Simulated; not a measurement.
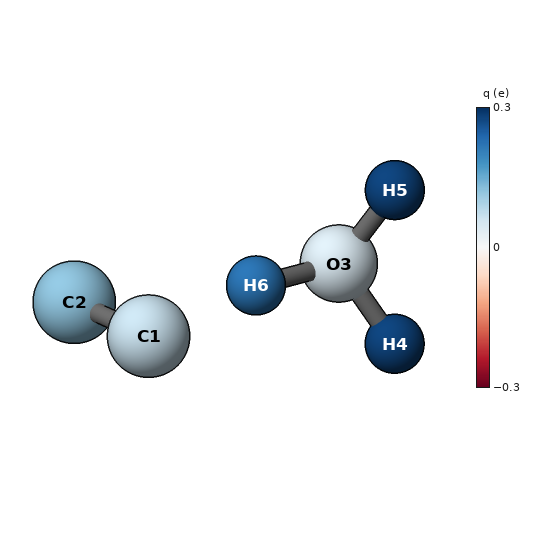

Atoms are coloured by their Mulliken charges. Charge +1, singlet. The geometry was computed by an optimisation with PBE-D4/def2-SVP. No frequency run is at hand to confirm it as a minimum. Level of theory: RKS PBE-D4/def2-SVP.

Give the Mulliken charges atom by atom.

| atom | value (e) |
| --- | --- |
| C1 | 0.07 |
| C2 | 0.12 |
| O3 | 0.04 |
| H4 | 0.27 |
| H5 | 0.27 |
| H6 | 0.22 |

Mulliken values depend strongly on the basis set and can even reverse the polarity of a bond.

Time and hardware: the run behind this (6 atoms in its input) took 19 s of wall time on 2 threads of Arm Neoverse V2. The host was shared with other jobs. The program was a development build.
